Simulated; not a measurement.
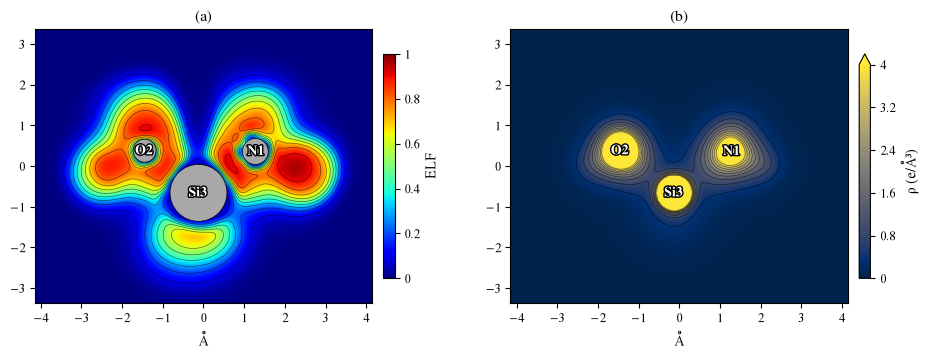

*H4NOSi (SMILES N[SiH]O) (doublet). (a) ELF; (b) electron density on the plane of atoms N1, Si3 and O2. Grey discs cover the atomic cores in the ELF map.*

Geometry: B3LYP-D3(BJ)/def2-SVP.

Method: isolated molecule in a Gaussian basis; Kohn-Sham density functional theory, functional PBE0.

```xyz
7

N    -1.2931   -1.1011   -2.0353
O     1.3923   -1.5448   -2.1029
Si    0.2306   -0.3611   -2.3832
H    -1.4835   -1.5214   -1.1304
H    -2.1413   -0.7561   -2.4744
H     0.1270    0.0364   -3.8354
H     2.2598   -1.2035   -1.8539
```

### Read the bonding off the picture.

The section cuts through N, O and Si sites.
Si–O (1.68 Å): ρ at the midpoint is about 1.1 e/Å³; the ELF peaks at about 0.85 between the atoms (a polar covalent bond).
Si–N (1.73 Å): ρ is about 1.1 e/Å³ halfway; the ELF peaks at about 0.90 between the atoms: a shared but strongly polarised pair.
The ELF also peaks beside O2, away from the bonds: non-bonding electrons, paired or unpaired.

The run behind this (7 atoms in its input) took 6.3 s of wall time on one thread of Arm Neoverse V2. Launch command: `dft run input.yaml --threads 1 --pin off --max-ram 2610MiB --events-out events.jsonl --progress --plain --runs-dir runs`. The host was shared, and the program was a development build.
